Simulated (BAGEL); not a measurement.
# One shape, several levels: triplet CH3BF2S

We compute a comparison of 5 runs (UHF/STO-3G, UHF/3-21G, ROHF/6-31G*, UHF/6-31G*, ROHF/def2-SVP) of triplet CH3BF2S. 

The calculation is run with BAGEL 1.2.2.

### Step 1. The structure to begin with

CH3BF2S: 8 atoms, total charge 0, spin state triplet. SMILES of the parent species: `BSC(F)F`. The shape is that of a GFN2-xTB optimisation. This is one conformer, not always the lowest. That shape belongs to the parent species and isn't relaxed for this state.

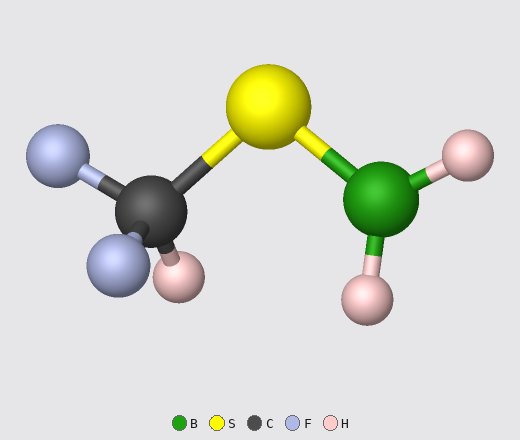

The structure, seen from a chosen angle (boron green, sulfur yellow, carbon dark grey, fluorine light blue, hydrogen pink).

### Step 2. The energy at UHF/STO-3G (density fitting with qzvpp-jkfit) (run 1)

input.json

```json
{ "bagel" : [

{
  "title" : "molecule",
  "basis" : "sto-3g",
  "df_basis" : "qzvpp-jkfit",
  "angstrom" : true,
  "geometry" : [
    { "atom" : "B", "xyz" : [      -0.480510,       1.504240,      -0.202940 ] },
    { "atom" : "S", "xyz" : [       0.695110,       0.627570,       0.749790 ] },
    { "atom" : "C", "xyz" : [       0.365350,      -1.110430,       0.221870 ] },
    { "atom" : "F", "xyz" : [       1.128650,      -1.955040,       0.925480 ] },
    { "atom" : "F", "xyz" : [       0.677820,      -1.280120,      -1.074240 ] },
    { "atom" : "H", "xyz" : [      -1.215410,       0.927050,      -0.899610 ] },
    { "atom" : "H", "xyz" : [      -0.479540,       2.662310,      -0.089520 ] },
    { "atom" : "H", "xyz" : [      -0.691480,      -1.375590,       0.369160 ] }
  ]
},

{
  "title" : "uhf",
  "nopen" : 2
},

{
  "title" : "print",
  "file" : "orbitals.molden",
  "orbitals" : true
}

]}
```

On the command line:

```sh
$ BAGEL_NUM_THREADS=1 BAGEL input.json > input.out
```

The program printed:

```text
* using 1 threads per process

  ===============================================================
  ===============================================================

  *** Geometry ***

  { "atom" : "B", "xyz" : [     -0.908032,      2.842602,     -0.383501 ] },
  { "atom" : "S", "xyz" : [      1.313568,      1.185935,      1.416898 ] },
  { "atom" : "C", "xyz" : [      0.690411,     -2.098409,      0.419274 ] },
[... 4 lines of this table left out ...]
  { "atom" : "H", "xyz" : [     -1.306708,     -2.599488,      0.697611 ] },

  Number of auxiliary basis functions:      486

  Since a DF basis is specified, we compute 2- and 3-index integrals:
    o Being stored without compression. Storage requirement is 0.004 GB

  Number of basis functions:       32
  Number of electrons      :       48

    * METHOD: MOLECULE                             0.16

  *** Open-shell HF ***

  === Nuclear Repulsion ===
   222.0574744093

      * DIIS with orbital gradients will be used.

  === UHF iteration (sto-3g) ===
      0       -652.40481049          0.04802420           0.05
      1       -652.58442099          0.01541961           0.05
      2       -652.60255597          0.00500056           0.05
[... 17 lines of this table left out ...]
     20       -652.60683407          0.00000001           0.05
    * SCF iteration converged.

    * S^2 (UHF) is 2.0179

    * Permanent dipole moment:
           (   -0.807054,     1.232336,    -0.972947) a.u.

    * METHOD: UHF                                  1.11

    * METHOD: PRINT                                0.00

  ===============================================================
```

Wall time 1.4 s (1 thread of Arm Neoverse V2, shared host).

### Step 3. The energy at UHF/3-21G (density fitting with qzvpp-jkfit) (run 2)

job.json

```json
{ "bagel": [

{
  "title": "molecule",
  "basis": "3-21g",
  "df_basis": "qzvpp-jkfit",
  "angstrom": true,
  "geometry": [
    { "atom": "B", "xyz": [      -0.480510,       1.504240,      -0.202940 ] },
    { "atom": "S", "xyz": [       0.695110,       0.627570,       0.749790 ] },
    { "atom": "C", "xyz": [       0.365350,      -1.110430,       0.221870 ] },
    { "atom": "F", "xyz": [       1.128650,      -1.955040,       0.925480 ] },
    { "atom": "F", "xyz": [       0.677820,      -1.280120,      -1.074240 ] },
    { "atom": "H", "xyz": [      -1.215410,       0.927050,      -0.899610 ] },
    { "atom": "H", "xyz": [      -0.479540,       2.662310,      -0.089520 ] },
    { "atom": "H", "xyz": [      -0.691480,      -1.375590,       0.369160 ] }
  ]
},

{ "title": "uhf", "charge": 0, "nopen": 2 },

{ "title": "print", "file": "orbitals.molden", "orbitals": true }

]}
```

On the command line:

```sh
$ BAGEL_NUM_THREADS=1 BAGEL job.json > job.out
```

The program printed:

```text
* using 1 threads per process

  ===============================================================
  ===============================================================

  *** Geometry ***

  { "atom" : "B", "xyz" : [     -0.908032,      2.842602,     -0.383501 ] },
  { "atom" : "S", "xyz" : [      1.313568,      1.185935,      1.416898 ] },
  { "atom" : "C", "xyz" : [      0.690411,     -2.098409,      0.419274 ] },
[... 4 lines of this table left out ...]
  { "atom" : "H", "xyz" : [     -1.306708,     -2.599488,      0.697611 ] },

  Number of auxiliary basis functions:      486

  Since a DF basis is specified, we compute 2- and 3-index integrals:
    o Being stored without compression. Storage requirement is 0.012 GB

  Number of basis functions:       55
  Number of electrons      :       48

    * METHOD: MOLECULE                             0.16

  *** Open-shell HF ***

  === Nuclear Repulsion ===
   222.0574744093

      * DIIS with orbital gradients will be used.

  === UHF iteration (3-21g) ===
      0       -656.86570967          0.05374714           0.09
      1       -657.01730247          0.03304634           0.09
      2       -657.06390498          0.01945587           0.09
[... 27 lines of this table left out ...]
     30       -657.10892550          0.00000001           0.09
    * SCF iteration converged.

    * S^2 (UHF) is 2.0182

    * Permanent dipole moment:
           (   -0.277741,     0.881460,    -0.905470) a.u.

    * METHOD: UHF                                  2.83

    * METHOD: PRINT                                0.01

  ===============================================================
```

Run time: 3.3 s. Hardware: 1 thread of Arm Neoverse V2, shared host.

Runs 3 to 4 aren't shown in full; the table further down has their settings and results.

### Step 4. A single-point energy at ROHF/def2-SVP (density fitting with qzvpp-jkfit) (run 5)

hf.json

```json
{ "bagel": [

{
  "title": "molecule",
  "basis": "svp",
  "df_basis": "qzvpp-jkfit",
  "angstrom": true,
  "geometry": [
    { "atom": "B", "xyz": [      -0.480510,       1.504240,      -0.202940 ] },
    { "atom": "S", "xyz": [       0.695110,       0.627570,       0.749790 ] },
    { "atom": "C", "xyz": [       0.365350,      -1.110430,       0.221870 ] },
    { "atom": "F", "xyz": [       1.128650,      -1.955040,       0.925480 ] },
    { "atom": "F", "xyz": [       0.677820,      -1.280120,      -1.074240 ] },
    { "atom": "H", "xyz": [      -1.215410,       0.927050,      -0.899610 ] },
    { "atom": "H", "xyz": [      -0.479540,       2.662310,      -0.089520 ] },
    { "atom": "H", "xyz": [      -0.691480,      -1.375590,       0.369160 ] }
  ]
},

{
  "title": "rohf",
  "nopen": 2
},

{
  "title": "print",
  "file": "orbitals.molden",
  "orbitals": true
}

]}
```

On the command line:

```sh
$ BAGEL_NUM_THREADS=1 BAGEL hf.json > hf.out
```

The program printed:

```text
* using 1 threads per process

  ===============================================================
  ===============================================================

  *** Geometry ***

  { "atom" : "B", "xyz" : [     -0.908032,      2.842602,     -0.383501 ] },
  { "atom" : "S", "xyz" : [      1.313568,      1.185935,      1.416898 ] },
  { "atom" : "C", "xyz" : [      0.690411,     -2.098409,      0.419274 ] },
[... 4 lines of this table left out ...]
  { "atom" : "H", "xyz" : [     -1.306708,     -2.599488,      0.697611 ] },

  Number of auxiliary basis functions:      486

  Since a DF basis is specified, we compute 2- and 3-index integrals:
    o Being stored without compression. Storage requirement is 0.031 GB

  Number of basis functions:       89
  Number of electrons      :       48

    * METHOD: MOLECULE                             0.21

  *** Open-shell HF ***

  === Nuclear Repulsion ===
   222.0574744093

      * DIIS with orbital gradients will be used.

  === ROHF iteration (svp) ===
      0       -659.90342171          0.03880098           0.16
      1       -660.07771748          0.02484579           0.16
      2       -660.13867005          0.01525417           0.15
[... 32 lines of this table left out ...]
     35       -660.18945194          0.00000001           0.16
    * SCF iteration converged.

    * S^2 (ROHF) is 2.0000

    * Permanent dipole moment:
           (   -0.409909,     0.847278,    -0.940537) a.u.

    * METHOD: ROHF                                 5.88

    * METHOD: PRINT                                0.01

  ===============================================================
```

Wall time 6.3 s (1 thread of Arm Neoverse V2, shared host); peak memory 0.13 GiB.

### Step 5. All runs side by side

```csv
run,level,energy (Eh),dipole moment (D),⟨S²⟩,wall time
1,UHF/STO-3G (density fitting with qzvpp-jkfit),-652.606834,4.49,2.018,1.4 s
2,UHF/3-21G (density fitting with qzvpp-jkfit),-657.108926,3.29,2.018,3.3 s
3,"ROHF/6-31G* (density fitting with qzvpp-jkfit, spherical functions)",-660.498712,3.38,2.000,5.7 s
4,"UHF/6-31G* (density fitting with qzvpp-jkfit, spherical functions)",-660.507064,3.38,2.023,5.7 s
5,ROHF/def2-SVP (density fitting with qzvpp-jkfit),-660.189452,3.38,2.000,6.3 s
```

### Step 6. Outcome

| quantity | value |
| --- | --- |
| run 5: total energy | -660.18945 Eh |
| run 5: dipole moment | 3.38 D |
| run 5: ⟨S²⟩ | 2.000 |

In words: The dipole moment (its size) runs from 3.29 D (UHF/3-21G) to 4.49 D (UHF/STO-3G). In run 1 the basis is minimal, so the values are rough. All runs together took 23 s, the longest 6.3 s.
